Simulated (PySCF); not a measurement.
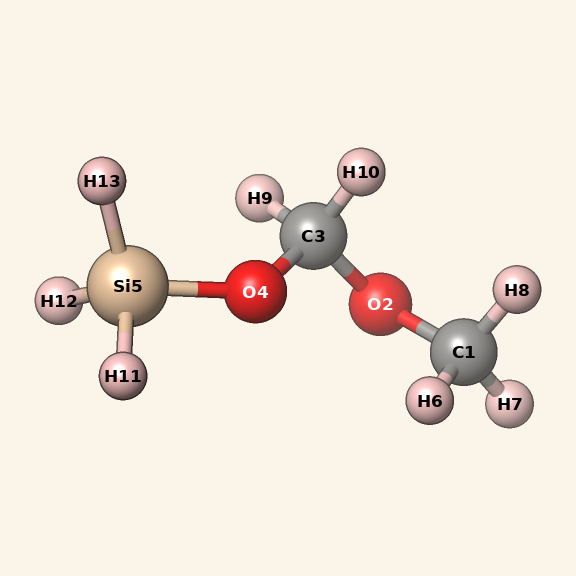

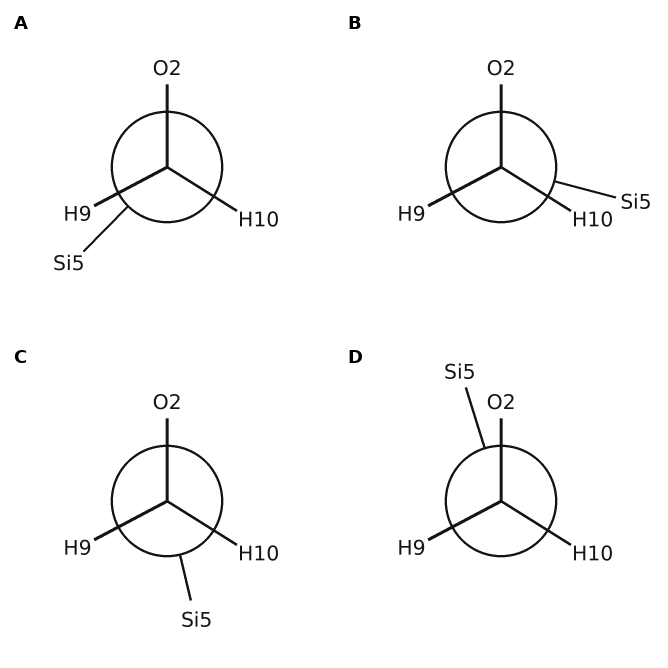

Distant atoms are faded towards the background colour. Bonds that would overlap in a projection are set slightly apart. The geometry was computed by an optimisation with GFN2-xTB. No frequency run is at hand to confirm it as a minimum.

### Which Newman projection shows the view along C3–O4, with C3 in front?

A. The torsion angle O2–C3–O4–Si5 is −134°, anticlinal.

Timing: the TDDFT CAM-B3LYP/def2-SVPD run behind this (13 atoms in its input) took 49 s on one thread of Arm Neoverse N1, with a peak memory of 0.74 GiB. The host was shared, so the time is rough.
